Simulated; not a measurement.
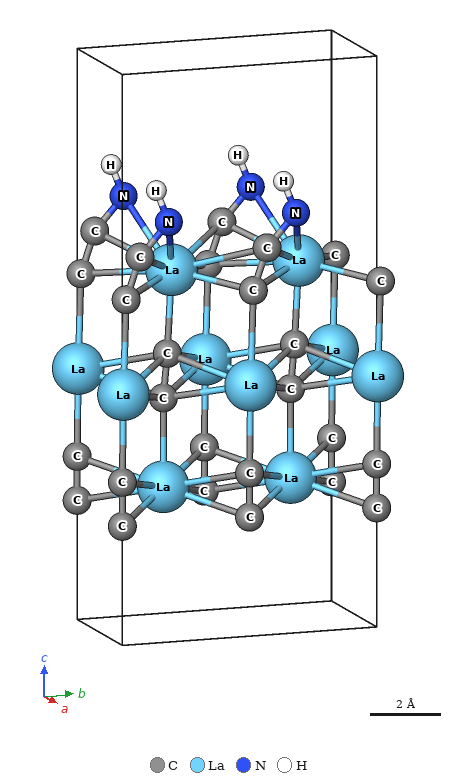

Figure 1. The structure (ball-and-stick view of the 1 × 2 repeat of the cell, with the vacuum cut short, seen slightly off an axis).

# Single-point calculation of La₃HC₆N

La₃HC₆N (slab, 11 atoms in the cell), set up with DFT, PBEsol, plane waves, PAW.

### Input file
```yaml
crystal:
  lattice:
    - [3.8905461621, 0.0, 0.0]
    - [0.0, 3.8905461621, 0.0]
    - [0.0, 0.0, 27.8246519086]
  atoms:
    - { symbol: C, position: [0.0, 0.0, 0.3054845044] }
    - { symbol: La, position: [0.5, 0.5, 0.3287387315] }
    - { symbol: C, position: [0.0, 0.0, 0.3519929586] }
    - { symbol: C, position: [0.5, 0.5, 0.4228367427] }
    - { symbol: La, position: [-0.0007263191, 0.0086497475, 0.4449147736] }
    - { symbol: C, position: [0.4992290089, 0.5312078731, 0.4694979274] }
    - { symbol: C, position: [-0.0027362477, 0.0307514494, 0.5450388936] }
    - { symbol: La, position: [0.4965954147, 0.5658471063, 0.5576858179] }
    - { symbol: C, position: [-0.0039794457, 0.1395655358, 0.589016901] }
    - { symbol: "N", position: [0.9951257174, 0.3667857375, 0.6238423997] }
    - { symbol: H, position: [0.9929583897, 0.269915811, 0.6580632647] }
basis:
  ecutwfc: 420
  ecutrho_ratio: 0
kpoints:
  mp_grid: { grid: [8, 8, 1] }
hamiltonian:
  xc: pbesol
scf:
  occupations: { method: gaussian, width: 0.1 }
  max_iter: 60
output:
  forces: true
  eigenvalues: true
efield:
  axis: 3
  dipole_correction: true
  ramp_width: 0.04
```

Launch command:
```bash
dft run input.yaml --threads 4 --pin off --max-ram 10240MiB --backend cpu --events-out ev --progress --plain --runs-dir out
```

### What the program printed
```
Error: invalid value for `basis.ecutrho_ratio`: must be in [1, 1024]; got 0
```

### What the run reported

- outcome: refused by the program
- hardware: 4 threads of Arm Neoverse V1, 24 GiB of memory available, shared host

### Diagnosis

A setting was made wrong on purpose: a density cutoff under the waves' (`basis.ecutrho_ratio`). The density grid cannot represent the products of the waves. The program refused the input: “invalid value for `basis.ecutrho_ratio`: must be in [1, 1024]; got 0”

Time and hardware: the run behind this (11 atoms in its input) lasted 0.13 s of wall time on 4 threads of Arm Neoverse V1. The machine was shared, so the time is rough. The program was a development build.
